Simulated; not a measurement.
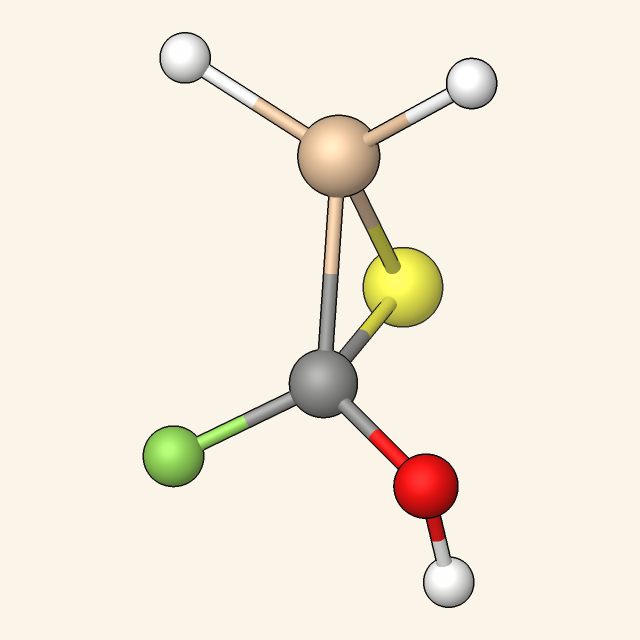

The picture shows a molecular structure as a ball-and-stick model. Every bond is drawn as one stick, whatever its order. Colours: oxygen red, carbon grey, fluorine green, silicon light orange, sulfur yellow, hydrogen white.

Computed geometry: PBE0-D4/def2-TZVP optimisation.

Question: Count the atoms of each element.

Answer: CH₃FOSSi, 8 atoms: 1 carbon, 3 hydrogen, 1 fluorine, 1 oxygen, 1 sulfur and 1 silicon.

Question: Name functional groups in it.

Answer: Among them: alcohol, C–F bond, Si–H bond.

Question: How many sets of symmetry-equivalent atoms are there?

Answer: 8: 1 O, 1 C, 1 F, 1 Si, 1 S, 1 H, 1 H, 1 H.

Question: What is its SMILES?

Answer: O[C@@]1(F)[SiH2]S1

The parts below concern this one geometry. Atoms keep their numbers from picture to picture.

### Geometry

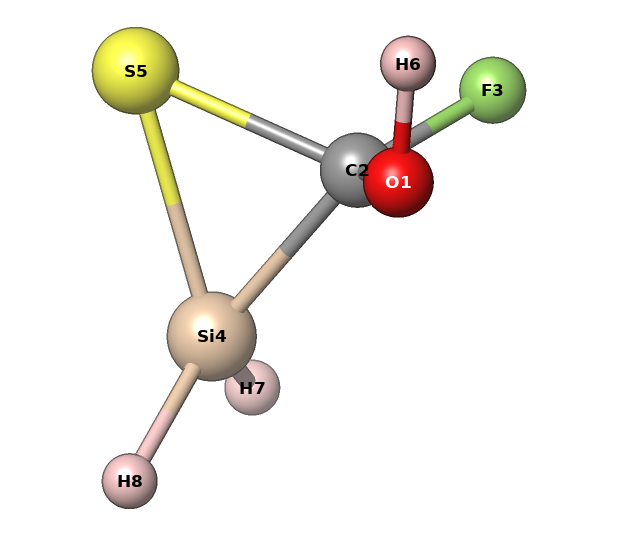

C2 lies behind O1. The molecule seen a little off the O1–C2 bond, O1 in front. Distant atoms are faded towards the background colour.

Question: What is the torsion angle H6–O1–C2–S5? The sign is positive where the front bond must turn clockwise to cover the back bond.

Answer: −65°, synclinal (gauche).

### Levels of theory compared

Program: an electronic-structure code.

Tabulate HOMO energy (eV), dipole (D) at these levels: B3LYP-D4/def2-TZVPP; PBE-D4/def2-TZVPP; r2SCAN-D4/def2-TZVPP; ωB97M-V/def2-TZVPP.

```tsv
level	HOMO energy (eV)	dipole (D)
B3LYP-D4/def2-TZVPP	−7.22	1.06
PBE-D4/def2-TZVPP	−6.22	0.87
r2SCAN-D4/def2-TZVPP	−6.50	0.95
ωB97M-V/def2-TZVPP	−9.65	1.09
```

### Vibrations

Harmonic vibrations computed with RKS PBE0-D4/def2-TZVP at a stationary point of the same level.

Question: List the wavenumbers.

Answer: 18 modes: 206, 281, 334, 365, 423, 541, 546, 584, 628, 692, 716, 944, 1085, 1191, 1374, 2251, 2272, 3778 cm⁻¹.

### Charges

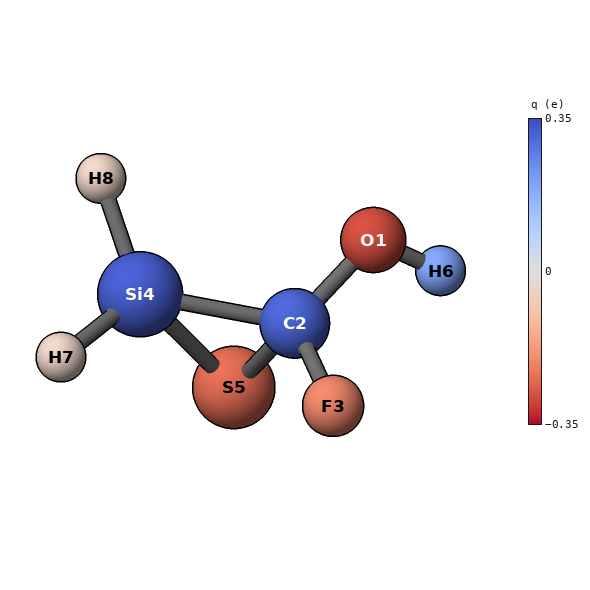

Atoms are coloured by their Mulliken charges. Level of theory: RKS B3LYP-D4/def2-TZVPP.

Question: Which atom carries the highest charge (most positive or least negative)?

Answer: Si4 (0.32 e).

Question: And the lowest?

Answer: O1 (−0.28 e).

Give the Mulliken charges atom by atom.

| atom | value (e) |
| --- | --- |
| O1 | −0.28 |
| C2 | 0.30 |
| F3 | −0.20 |
| Si4 | 0.32 |
| S5 | −0.24 |
| H6 | 0.20 |
| H7 | −0.04 |
| H8 | −0.04 |

Mulliken values depend strongly on the basis set and can even reverse the polarity of a bond.

Wall-clock times with 8 atoms in the input: PBE-D4/def2-TZVPP single point, 3.6 s; B3LYP-D4/def2-TZVPP single point, 6.5 s; r2SCAN-D4/def2-TZVPP single point, 7.5 s; wB97M-V/def2-TZVPP single point, 17 s; PBE0-D4/def2-TZVP relaxation, 48 s; PBE0-D4/def2-TZVP vibrational analysis, 3 min. They ran on 2 threads of Arm Neoverse V1. Launch command: `dft run in.yaml --threads 2 --pin off --events-out ev --progress --plain --max-ram 4352MiB`. Each time covers all that its run computed. The hosts were shared, and the program was a development build.
